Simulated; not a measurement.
**Simulated STM of Co monolayer on Be(0001), started ferromagnetic**

Aim: Tersoff-Hamann images and vacuum spectra of Co monolayer on Be(0001), started ferromagnetic.

Method: plane-wave DFT, PBE, built-in PAW, in the first sound run; inputs show where later runs differ.

### 1. The structure

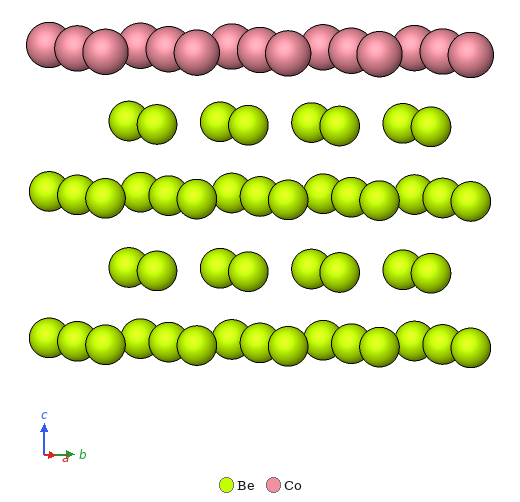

The cell as given, from the side, with the c axis up (beryllium green, cobalt pink). 1×4×1 cells are drawn. Some periodic images of atoms are drawn too.

The cell holds 10 atoms: 8 Be and 2 Co. Its edges and angles: a = 4.580 Å, b = 2.290 Å, c = 24.177 Å, α = 90.0°, β = 90.0°, γ = 60.0°. Vacuum lies along c.

### 2. Relaxing the slab

The structure is relaxed first, because levels and dipoles at a surface follow the positions of the outer atoms.

input.yaml

```yaml
crystal:
  lattice:
    - [4.58, 0.0, 0.0]
    - [1.145, 1.9831981747, 0.0]
    - [0.0, 0.0, 24.17686]
  atoms:
    - { symbol: Be, position: [0.0, 0.0, 0.3515758457] }
    - { symbol: Be, position: [0.5, 0.0, 0.3515758457] }
    - { symbol: Be, position: [0.33333333, 0.66666667, 0.4257879228] }
    - { symbol: Be, position: [0.83333333, 0.66666667, 0.4257879228] }
    - { symbol: Be, position: [0.0, 0.0, 0.5] }
    - { symbol: Be, position: [0.5, 0.0, 0.5] }
    - { symbol: Be, position: [0.33333333, 0.66666667, 0.5742120772] }
    - { symbol: Be, position: [0.83333333, 0.66666667, 0.5742120772] }
    - { symbol: Co, position: [0.0, 0.0, 0.6484241543], spin: 3.0 }
    - { symbol: Co, position: [0.5, 0.0, 0.6484241543], spin: 3.0 }
magnetization:
  spin_polarized: true
kpoints:
  mp_grid: { grid: [7, 14, 1] }
hamiltonian:
  xc: pbe
scf:
  occupations: { method: fermi_dirac, width: 0.1 }
  convergence: { dr2_threshold: 1.0e-08 }
efield:
  axis: 3
  dipole_correction: true
  ramp_position: 0.97
  ramp_width: 0.06
relax:
  f_tol: 0.015
  max_steps: 90
  constraints: [{ sites: [0, 1, 2, 3] }]
output:
  write_potential: true
  write_density: true
  volumetric_format: npy
```

Started as:

```console
dft run input.yaml --threads 4 --pin off --max-ram 6144MiB --backend cpu --events-out ev --progress --plain --runs-dir out
```

Numbers of over 12 decimals in the logs are rounded to 6 here.

Log:

```text
Engine: dft, aarch64-unknown-linux-gnu
Pseudopotentials: kind: paw
Pseudopotential: Be, paw, valence charge 2, recommended cutoff 420 eV (normal), Be.paw
Pseudopotential: Co, paw, valence charge 17, recommended cutoff 420 eV (normal), Co.paw
Functional definition: PBE
  parameter kappa = 0.804
  parameter beta = 0.066725
  exchange = pbe_x(kappa = kappa, mu = beta*pi^2/3)
  correlation = pbe_c(beta = beta)
Crystal: 10 atoms, lattice volume = 219.600 Å³
Basis set: ecut = 420 eV, 4315 PW (Γ), exchange–correlation on 64×32×324 points (8 copies of the dense FFT grid, shifted against one another)
Bands: 38, of which v1, the nominal top of the filled ones, is band 25 counted from 1 (24 counted from 0)
Symmetry: 4 space group operations
k-points: 32 of 98 (time reversal used)
Non-local potential: Be, projectors of the file, l = 0: 2, l = 1: 2, l = 2: 1
Non-local potential: Co, projectors of the file, l = 0: 3, l = 1: 2, l = 2: 3, l = 3: 1
PAW form: soft (Blöchl's): semilocal exchange-correlation on the pseudo side does not see the compensation charge
PAW one-centre angular grid: Be, 110 points (default); XC on 64 Gauss nodes
PAW one-centre angular grid: Co, 590 points (default); XC on 64 Gauss nodes
Initial density: superposition of atomic densities (neutral atoms: chi_scale 0, normalization atom)
Starting moments: Σ|m| = 6 μB on 2 of 10 sites
Initial wavefunctions: pseudopotential atomic-orbital guess
Functional: x = pbe(κ = 0.804, μ = 0.219515), c = pbe(β = 0.066725)
SCF iter   1: F=—  HF=-10992.201906 eV  |F-HF|=—  |Δ(HF+E_count)|=         —  Δρ=4.70e-2 (↑4.70e-2 ↓2.07e-2)  dr2=2.84e1  dr2_m=7.53e-1  M=4.634 μB ∫|m|=4.894 μB  β_m=1.00  ethr=3.10e-3  p=0.000 e·Å  D=3.64e-7 V/Å  ΔV_dip=-0.00 eV  dr2_dipole=4.56e0  V_vac-E_F(+/−)=8.45/8.45 eV  ⟨swp⟩=14.1  Hψ=19476  notcnv=0  defer=50
Mixer restart at iter 1: flushing history
efield: sawtooth ramp at fractional position 0.9700 (set: `efield.ramp_position`, or a place that a band, a saddle search or an elastic batch's reference lends), width 0.0600; the density the first Hamiltonian is built on has a dipole p = 0.000 e·Å; the dipole correction subtracts the counter field D = 3.64e-7 V/Å, which shifts the + side's vacuum level by -0.00 eV against the − side's; the planar-averaged density in the ramp window peaks in size at 1.3e-5 e/Å³
preconditioner: auto → LDOS  [metal: Δε(μ)=0.009 eV  Ē_g=8.131 eV  σ=0.100 eV  W_gap=0.02  n_scr=38 (ndim 8)  ℏωp=14.6 eV  f_vac=0.527  D(μ)=3.47/eV (n_scr^D=22)]
spin=Collinear: LDOS preconditioning applied to the charge; magnetization (m = ρ↑ − ρ↓) channel mixes plain (no charge-response kernel on spin).
SCF iter   2: F=—  HF=-10990.912135 eV  |F-HF|=—  |Δ(HF+E_count)|=    1.29e0  Δρ=1.99e-2 (↑1.99e-2 ↓1.17e-2)  dr2=1.21e1  dr2_m=6.21e-2  M=4.122 μB ∫|m|=4.668 μB  β_m=0.43  ethr=3.10e-3  p=-0.022 e·Å  D=-1.79e-2 V/Å  ΔV_dip=0.43 eV  dr2_dipole=2.47e0  V_vac-E_F(+/−)=7.75/7.32 eV  ⟨swp⟩=2.6  Hψ=4732  notcnv=1  defer=167
density mixer auto → msr1: a metal under ldos (density of states about μ 1.22 of a free-electron gas's, 38 screened modes)
SCF iter   3: F=—  HF=-10991.165470 eV  |F-HF|=—  |Δ(HF+E_count)|=   2.53e-1  Δρ=7.16e-3 (↑7.16e-3 ↓6.16e-3)  dr2=8.75e-1  dr2_m=5.71e-2  M=3.369 μB ∫|m|=4.217 μB  β_m=0.55  ethr=3.10e-3  p=-0.028 e·Å  D=-2.34e-2 V/Å  ΔV_dip=0.57 eV  dr2_dipole=2.46e-1  V_vac-E_F(+/−)=6.24/5.67 eV  ⟨swp⟩=3.4  Hψ=4179  notcnv=0  defer=172
SCF iter   4: F=—  HF=-10991.834316 eV  |F-HF|=—  |Δ(HF+E_count)|=   6.69e-1  Δρ=1.21e-2 (↑3.35e-3 ↓1.21e-2)  dr2=2.23e-1  dr2_m=1.14e-1  M=2.893 μB ∫|m|=3.635 μB  β_m=0.78  ethr=1.75e-3  p=-0.009 e·Å  D=-7.82e-3 V/Å  ΔV_dip=0.19 eV  dr2_dipole=2.38e-2  V_vac-E_F(+/−)=5.34/5.15 eV  ⟨swp⟩=2.7  Hψ=3699  notcnv=0  defer=206
SCF iter   5: F=—  HF=-10992.086600 eV  |F-HF|=—  |Δ(HF+E_count)|=         —  Δρ=2.17e-2 (↑2.17e-2 ↓1.48e-2)  dr2=2.65e-1  dr2_m=6.54e-1  M=2.317 μB ∫|m|=2.882 μB  β_m=0.78  ethr=4.47e-4  p=0.006 e·Å  D=4.65e-3 V/Å  ΔV_dip=-0.11 eV  dr2_dipole=8.20e-2  V_vac-E_F(+/−)=5.15/5.26 eV  ⟨swp⟩=3.1  Hψ=5115  notcnv=0  defer=208
SCF iter   6: F=—  HF=-10992.119254 eV  |F-HF|=—  |Δ(HF+E_count)|=   3.27e-2  Δρ=1.48e-2 (↑1.48e-2 ↓2.35e-3)  dr2=2.93e-1  dr2_m=1.16e-1  M=2.171 μB ∫|m|=2.616 μB  β_m=0.88  ethr=4.47e-4  p=-0.001 e·Å  D=-1.13e-3 V/Å  ΔV_dip=0.03 eV  dr2_dipole=6.20e-4  V_vac-E_F(+/−)=5.20/5.17 eV  ⟨swp⟩=2.2  Hψ=3696  notcnv=0  defer=211
SCF iter   7: F=—  HF=-10992.024898 eV  |F-HF|=—  |Δ(HF+E_count)|=   9.44e-2  Δρ=1.66e-3 (↑1.29e-3 ↓1.66e-3)  dr2=3.55e-3  dr2_m=4.10e-3  M=2.101 μB ∫|m|=2.458 μB  β_m=0.81  ethr=4.47e-4  p=0.005 e·Å  D=3.71e-3 V/Å  ΔV_dip=-0.09 eV  dr2_dipole=4.77e-4  V_vac-E_F(+/−)=5.11/5.20 eV  ⟨swp⟩=2.6  Hψ=4478  notcnv=0  defer=211
SCF iter   8: F=—  HF=-10992.024855 eV  |F-HF|=—  |Δ(HF+E_count)|=   4.30e-5  Δρ=5.38e-4 (↑1.81e-4 ↓5.38e-4)  dr2=1.72e-3  dr2_m=1.31e-4  M=2.115 μB ∫|m|=2.466 μB  β_m=0.77  ethr=7.11e-6  p=0.003 e·Å  D=2.37e-3 V/Å  ΔV_dip=-0.06 eV  dr2_dipole=1.39e-4  V_vac-E_F(+/−)=5.17/5.23 eV  ⟨swp⟩=3.4  Hψ=4980  notcnv=0  defer=203
SCF iter   9: F=—  HF=-10992.024804 eV  |F-HF|=—  |Δ(HF+E_count)|=   5.10e-5  Δρ=4.59e-4 (↑4.59e-4 ↓3.67e-4)  dr2=5.16e-4  dr2_m=3.29e-4  M=2.105 μB ∫|m|=2.452 μB  β_m=0.80  ethr=3.45e-6  p=0.006 e·Å  D=5.05e-3 V/Å  ΔV_dip=-0.12 eV  dr2_dipole=2.11e-4  V_vac-E_F(+/−)=5.12/5.24 eV  ⟨swp⟩=2.0  Hψ=3427  notcnv=0  defer=203
SCF iter  10: F=—  HF=-10992.024826 eV  |F-HF|=—  |Δ(HF+E_count)|=   2.19e-5  Δρ=1.54e-4 (↑1.54e-4 ↓1.40e-4)  dr2=4.27e-5  dr2_m=4.12e-5  M=2.103 μB ∫|m|=2.445 μB  β_m=0.82  ethr=1.03e-6  p=0.006 e·Å  D=4.77e-3 V/Å  ΔV_dip=-0.12 eV  dr2_dipole=1.37e-5  V_vac-E_F(+/−)=5.13/5.24 eV  ⟨swp⟩=1.8  Hψ=2961  notcnv=0  defer=203
SCF iter  11: F=—  HF=-10992.024833 eV  |F-HF|=—  |Δ(HF+E_count)|=   7.10e-6  Δρ=2.41e-5 (↑2.09e-5 ↓2.41e-5)  dr2=7.29e-7  dr2_m=9.23e-7  M=2.101 μB ∫|m|=2.440 μB  β_m=0.84  ethr=8.54e-8  p=0.006 e·Å  D=4.87e-3 V/Å  ΔV_dip=-0.12 eV  dr2_dipole=6.92e-8  V_vac-E_F(+/−)=5.13/5.24 eV  ⟨swp⟩=2.7  Hψ=4357  notcnv=0  defer=203
SCF iter  12: F=—  HF=-10992.024834 eV  |F-HF|=—  |Δ(HF+E_count)|=   9.26e-7  Δρ=6.92e-6 (↑6.79e-6 ↓6.92e-6)  dr2=2.82e-7  dr2_m=5.30e-8  M=2.101 μB ∫|m|=2.439 μB  β_m=0.92  ethr=1.46e-9  p=0.006 e·Å  D=4.87e-3 V/Å  ΔV_dip=-0.12 eV  dr2_dipole=7.41e-8  V_vac-E_F(+/−)=5.13/5.24 eV  ⟨swp⟩=2.7  Hψ=4622  notcnv=0  defer=203
[...]
SCF iter   2: F=—  HF=-10992.036018 eV  |F-HF|=—  |Δ(HF+E_count)|=   5.82e-5  Δρ=1.19e-4 (↑1.19e-4 ↓9.61e-5)  dr2=1.13e-4  dr2_m=9.54e-6  M=2.237 μB ∫|m|=2.588 μB  β_m=0.34  ethr=1.41e-6  p=0.005 e·Å  D=3.80e-3 V/Å  ΔV_dip=-0.09 eV  dr2_dipole=1.00e-5  V_vac-E_F(+/−)=5.14/5.23 eV  ⟨swp⟩=2.0  Hψ=3951  notcnv=0  defer=203
density mixer auto → msr1: a metal under ldos (density of states about μ 1.58 of a free-electron gas's, 38 screened modes)
SCF iter   3: F=—  HF=-10992.036012 eV  |F-HF|=—  |Δ(HF+E_count)|=   6.59e-6  Δρ=8.52e-5 (↑6.20e-5 ↓8.52e-5)  dr2=2.56e-5  dr2_m=7.72e-6  M=2.238 μB ∫|m|=2.590 μB  β_m=0.66  ethr=2.26e-7  p=0.005 e·Å  D=3.77e-3 V/Å  ΔV_dip=-0.09 eV  dr2_dipole=7.41e-6  V_vac-E_F(+/−)=5.14/5.23 eV  ⟨swp⟩=2.1  Hψ=3540  notcnv=0  defer=203
SCF iter   4: F=—  HF=-10992.036058 eV  |F-HF|=—  |Δ(HF+E_count)|=   4.62e-5  Δρ=9.93e-5 (↑9.93e-5 ↓4.79e-5)  dr2=2.17e-5  dr2_m=9.21e-6  M=2.239 μB ∫|m|=2.593 μB  β_m=0.67  ethr=5.12e-8  p=0.005 e·Å  D=3.90e-3 V/Å  ΔV_dip=-0.09 eV  dr2_dipole=1.78e-6  V_vac-E_F(+/−)=5.14/5.23 eV  ⟨swp⟩=2.3  Hψ=4168  notcnv=0  defer=203
SCF iter   5: F=—  HF=-10992.036054 eV  |F-HF|=—  |Δ(HF+E_count)|=   3.69e-6  Δρ=3.16e-5 (↑2.20e-5 ↓3.16e-5)  dr2=2.51e-7  dr2_m=1.41e-6  M=2.240 μB ∫|m|=2.594 μB  β_m=0.83  ethr=4.33e-8  p=0.005 e·Å  D=3.83e-3 V/Å  ΔV_dip=-0.09 eV  dr2_dipole=4.08e-9  V_vac-E_F(+/−)=5.14/5.23 eV  ⟨swp⟩=2.0  Hψ=3391  notcnv=0  defer=203
SCF iter   6: F=—  HF=-10992.036056 eV  |F-HF|=—  |Δ(HF+E_count)|=   1.53e-6  Δρ=2.23e-5 (↑2.23e-5 ↓5.08e-6)  dr2=7.32e-7  dr2_m=2.99e-7  M=2.241 μB ∫|m|=2.595 μB  β_m=0.83  ethr=5.01e-10  p=0.005 e·Å  D=3.81e-3 V/Å  ΔV_dip=-0.09 eV  dr2_dipole=1.02e-7  V_vac-E_F(+/−)=5.14/5.23 eV  ⟨swp⟩=3.0  Hψ=5142  notcnv=0  defer=203
SCF iter   7: F=—  HF=-10992.036056 eV  |F-HF|=—  |Δ(HF+E_count)|=   4.98e-8  Δρ=9.55e-6 (↑9.55e-6 ↓4.83e-6)  dr2=5.66e-7  dr2_m=2.53e-8  M=2.241 μB ∫|m|=2.596 μB  β_m=0.69  ethr=5.01e-10  p=0.005 e·Å  D=3.84e-3 V/Å  ΔV_dip=-0.09 eV  dr2_dipole=2.03e-7  V_vac-E_F(+/−)=5.14/5.23 eV  ⟨swp⟩=2.6  Hψ=4418  notcnv=0  defer=203
SCF iter   8: F=—  HF=-10992.036056 eV  |F-HF|=—  |Δ(HF+E_count)|=   7.33e-8  Δρ=2.57e-6 (↑2.57e-6 ↓1.36e-6)  dr2=1.64e-8  dr2_m=2.51e-9  M=2.241 μB ∫|m|=2.596 μB  β_m=0.70  ethr=5.01e-10  p=0.005 e·Å  D=3.83e-3 V/Å  ΔV_dip=-0.09 eV  dr2_dipole=2.05e-9  V_vac-E_F(+/−)=5.14/5.23 eV  ⟨swp⟩=2.1  Hψ=3359  notcnv=0  defer=203
SCF iter   9: F=—  HF=-10992.036056 eV  |F-HF|=—  |Δ(HF+E_count)|=   1.45e-9  Δρ=5.38e-7 (↑5.38e-7 ↓2.69e-7)  dr2=1.37e-9  dr2_m=1.67e-10  M=2.241 μB ∫|m|=2.596 μB  β_m=0.68  ethr=3.28e-11  p=0.005 e·Å  D=3.82e-3 V/Å  ΔV_dip=-0.09 eV  dr2_dipole=4.64e-10  V_vac-E_F(+/−)=5.14/5.23 eV  ⟨swp⟩=2.5  Hψ=4289  notcnv=0  defer=203
SCF iter  10: F=-10992.036056 eV  HF=-10992.036056 eV  |F-HF|=2.53e-9  |Δ(HF+E_count)|=   4.53e-9  Δρ=8.41e-7 (↑2.11e-7 ↓8.41e-7)  dr2=4.11e-9  dr2_m=2.85e-10  M=2.241 μB ∫|m|=2.596 μB  ethr=2.74e-12  p=0.005 e·Å  D=3.82e-3 V/Å  ΔV_dip=-0.09 eV  dr2_dipole=9.62e-10  V_vac-E_F(+/−)=5.14/5.23 eV  ⟨swp⟩=6.5  Hψ=13482  notcnv=0
SCF 4 converged in 10 iterations: F = -10992.036056 eV  dr2 = 4.11e-9
relax step   4: F+E_penalty+E_count = -10992.03605569 eV  Δ(F+E_penalty+E_count) = -1.991e-4 eV  max|allowed force component| = 1.500e-3 eV/Å  Δτ_max = 0.0045 Å  (10 SCF iters, accepted)
NSCF: frozen V_eff on 32 k-points
the band table was solved once a step of the walk had ended and its energy, with any forces and stress, was formed, with the checks that follow a solve (15606 applications of the Hamiltonian). They found nothing against the state; the energy, forces and stress were not computed again (output.eigenvalues in the input reference)
WARN: The output density's exchange-correlation potential varies sharply where the density is thin. Do not read a vacuum level from v_tot or v_xc, or from such a field of the output density. On a cell that repeats whose density bears no net charge and no dipole along the vacuum's axis use v_es (v_loc + v_h of the components); under efield.dipole_correction with no amplitude use v_es + v_field, which holds any externa [...]
SCF converged after 10 iterations
Magnetization: 2.2409 μB (26.1205 up, 23.8795 down)
Absolute magnetization: 2.5977 μB (∫|ρ↑−ρ↓|, with the PAW one-centre terms)
Spin contamination: 0.0953 ħ² per cell (⟨S²⟩ above its minimum at these occupations)
Per-site moments (μB) at R_I (Å): [(0.000159189, 0.919351), (0.000159189, 0.919351), (0.00140128, 0.919351), (0.00140128, 0.919351), (0.014906, 0.922709), (0.014906, 0.922709), (-0.00795465, 0.928053), (-0.00795465, 0.928053), (1.138995, 0.931457), (1.138995, 0.931457)]
Free energy (F): -10992.036056 eV
Harris-Foulkes:  -10992.036056 eV  (|F-HF|=2.53e-9)
Internal energy: -10991.886310 eV  (E = F + TS)
E sigma→0 (E₀):  -10991.961183 eV
Entropy (-TS):   -0.149745 eV (-14.975 meV/atom)
Fermi energy:    0.967478 eV
Dipole field:    D = 0.003782 V/Å  (p = 0.004589 e·Å, saw-weighted, corrected)
Work function:   Φ+ = 5.1406 eV   Φ− = 5.2320 eV
Levels:          The Fermi level and band energies are counted from a zero that moves with the ramp; work functions are not
--- Per-component energies (eV) ---
  E_band       = -1145.837379
  E_kinetic    = 1076.172378
  E_local      = -57556.645219  (includes V_loc(G=0)·N_el)
  E_nonlocal   = 945.731130
  E_hartree    = 27979.404412
  E_xc         = -474.435680
  E_vxc        = -574.426538  (∫ρ·V_xc dr)
  E_paw        = -3509.807609  (= ΣΔE_a)
  E_vpaw       = -995.042207  (= ΣTr[D̂ρ^β])
  E_aug_tail   = 0.000181  (compensation charges beyond the density's cutoff)
  E_efield     = 0.000009  (sawtooth field / dipole correction)
  E_vefield    = -0.417108  (∫n·V_field dr)
  E_ewald      = 20547.694089
  E_smearing   = -0.149745  (= −TS)
  E_closure    = -0.000000  (closes the sum)
  Σ components = -10992.036056   (vs F -10992.036056, Δ=0.00e0)
--- Forces (eV/Å), atoms counted from 1 ---
  atom   1  Be    -0.00000002     0.00000001    -0.09032381
  atom   2  Be    -0.00000002     0.00000001    -0.09032381
  atom   3  Be     0.00000001    -0.00000001     0.09175810
  atom   4  Be     0.00000001    -0.00000001     0.09175810
  atom   5  Be    -0.00000001     0.00000000    -0.00150010
  atom   6  Be    -0.00000001     0.00000000    -0.00150010
  atom   7  Be    -0.00000000     0.00000000     0.00069298
  atom   8  Be    -0.00000000     0.00000000     0.00069298
  atom   9  Co     0.00000003    -0.00000002    -0.00061844
  atom  10  Co     0.00000003    -0.00000002    -0.00061844
  max |Σ_I F_I| component: 1.75e-5 eV/Å
--- Band table (eV; the first three rows and the last of 64) ---
  k-point 0 ↑: bands = [... 21 lower, -1.0090, -0.3254, -0.3226, 0.2165, 0.2165, 0.2428, 1.2973, 2.0404, ... 9 higher]
  k-point 1 ↑: bands = [... 21 lower, -0.7356, -0.6520, -0.4340, 0.1743, 0.1893, 0.6215, 0.7373, 2.5399, ... 9 higher]
  k-point 2 ↑: bands = [... 21 lower, -0.9360, -0.7200, -0.5876, -0.0810, 0.1138, 0.7627, 1.3103, 3.0956, ... 9 higher]
  k-point 31 ↓: bands = [... 21 lower, -0.5372, 0.4665, 0.4665, 1.1185, 1.1185, 1.2811, 1.2811, 3.0972, ... 9 higher]
--- Relaxed structure (4 steps of the walk, 4 accepted, 0 SCFs on fresh bases) ---
  F+E_penalty+E_count = -10992.03605569 eV   max|allowed force component| = 1.500e-3 eV/Å
  atoms:
    - { symbol: Be, position: [0.0, 0.0, 0.351576] }
    - { symbol: Be, position: [0.5, 0, 0.351576] }
    - { symbol: Be, position: [0.33333333, 0.66666667, 0.425788] }
    - { symbol: Be, position: [0.83333333, 0.66666667, 0.425788] }
    - { symbol: Be, position: [-4.377017306576407e-9, 4.3770173065764075e-9, 0.500418] }
    - { symbol: Be, position: [0.500000, 4.377017306576408e-9, 0.500418] }
    - { symbol: Be, position: [0.333333, 0.666667, 0.575711] }
    - { symbol: Be, position: [0.833333, 0.666667, 0.575711] }
    - { symbol: Co, position: [-7.708292727303182e-9, 7.708292727303183e-9, 0.651426] }
    - { symbol: Co, position: [0.500000, 7.708292727303183e-9, 0.651426] }
```

It took 57 s on 4 threads of Arm Neoverse V2, shared host; peak memory 0.79 GiB.

Relaxation path:

| step | energy less that of the first step (eV) | largest force component (eV/Å) |
| --- | --- | --- |
| 1 | 0.0000 | 0.1958 |
| 2 | -0.0082 | 0.1170 |
| 3 | -0.0110 | 0.0360 |
| 4 | -0.0112 | 0.0015 |

The run keeps the 4 symmetry operations that it works with, so distortions that break them were not tested.

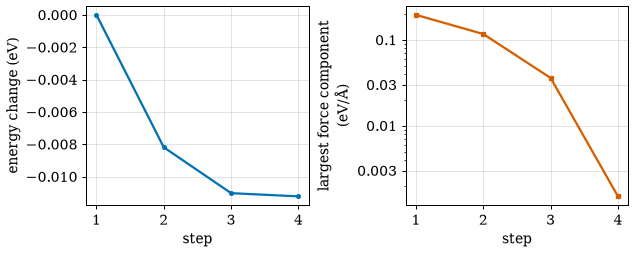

Energy and largest force along the relaxation.

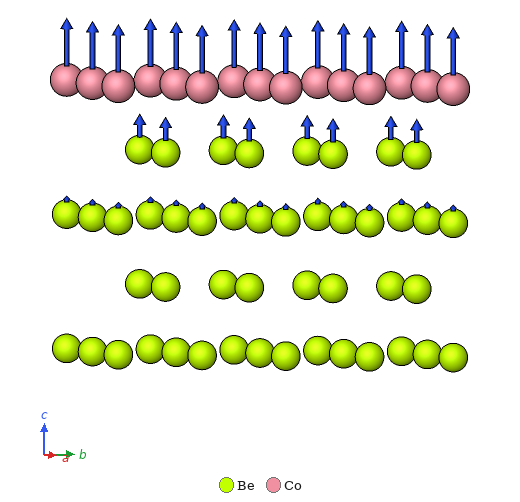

Displacements in the relaxation, exaggerated; the longest in the cell stands for 0.07 Å. 1×4×1 cells are drawn. Some periodic images of atoms are drawn too.

The atoms that moved most (Å):

| atom | dx | dy | dz | length |
| --- | --- | --- | --- | --- |
| Co10 | 0.000 | 0.000 | 0.073 | 0.073 |
| Co9 | 0.000 | 0.000 | 0.073 | 0.073 |
| Be7 | 0.000 | 0.000 | 0.036 | 0.036 |
| Be8 | 0.000 | 0.000 | 0.036 | 0.036 |
| Be5 | 0.000 | 0.000 | 0.010 | 0.010 |
| Be6 | 0.000 | 0.000 | 0.010 | 0.010 |

This step gave:

```yaml
energy_at_zero_smearing: -10991.9612 eV
total_moment: 2.241 μB
work_function_upper_face: 5.141 eV
work_function_lower_face: 5.232 eV
dipole_along_the_normal: 0.004589 e·Å
step_between_the_vacuum_levels: -0.09139 eV
```

Site moment by atom:

| atom | site moment (μB) |
| --- | --- |
| Be1 | 0.00 |
| Be2 | 0.00 |
| Be3 | 0.00 |
| Be4 | 0.00 |
| Be5 | 0.01 |
| Be6 | 0.01 |
| Be7 | -0.01 |
| Be8 | -0.01 |
| Co9 | 1.14 |
| Co10 | 1.14 |

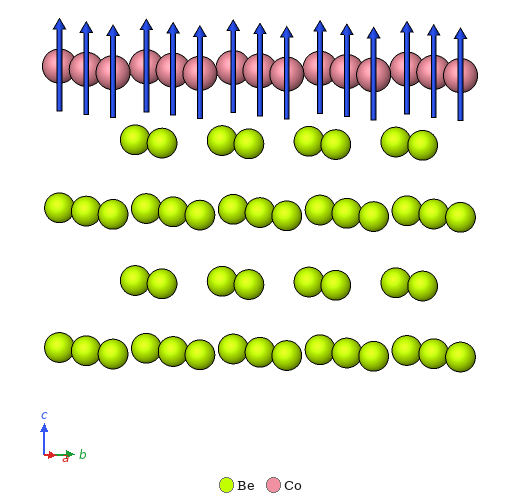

Site moment as arrows, the longest 1.14 μB. Up and down stand for the sign. Arrows give size and sign along the axis of quantisation, drawn up and down the page. 1×4×1 cells are drawn. Some periodic images of atoms are drawn too.

The relaxation took 4 steps and lowered the energy by 0.011 eV; the largest force on the free atoms ends at 0.0015 eV/Å.

The work function of the upper face is 5.14 eV.

(Continued in part 2 of 3.)

[Logs are printed without paths, hosts, clocks, repeated set-up lines and the standing remarks that a program may print on its own settings, such as how far it seeks lower states.]

[Hosts, paths, dates, database ids (printed as entryN), source tags and the programs' standing remarks are cut or masked in the printed files.]
